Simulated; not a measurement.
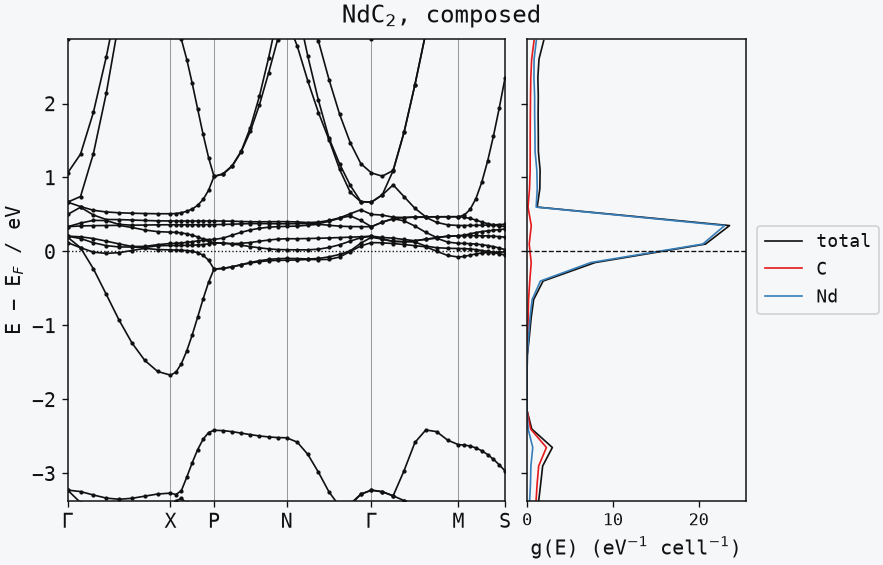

Band structure and density of states. Energies are counted from the Fermi level. The path runs straight from each named point to the next. The partial curves are projected on Löwdin-orthogonalised atomic shells.

The material is NdC2, space group I4/mmm (No. 139), 3 atoms in the cell, a structure borrowed from another compound.

Computed with an electronic-structure code: DFT with a composed functional (RPBE exchange, LYP correlation), PAW plane waves, no spin polarisation, 5×5×6 k mesh, 420 eV cutoff, Fermi-Dirac smearing of 0.1 eV.

Q: Metal, semiconductor or insulator?

A: A metal: bands cross the Fermi level along this path.

Q: What is the density of states at the Fermi level?

A: The density of states at the Fermi level isn't well fixed here: it changes fast, and within 0.3 eV it runs from 4.3 to 23 per eV and cell.

The open f shell carries no moment in this run, so this isn't likely the ground state. The structure was built from a prototype or by substitution, so it need not be a known phase. The atoms aren't at rest in this cell (largest force 2.2 eV/Å), so the relaxed material can differ. Spin-orbit coupling is left out, which matters for Nd.

Cost: the run behind this (3 atoms in its input) took 26 s of wall time on one thread (processor not recorded). The program was a development build.
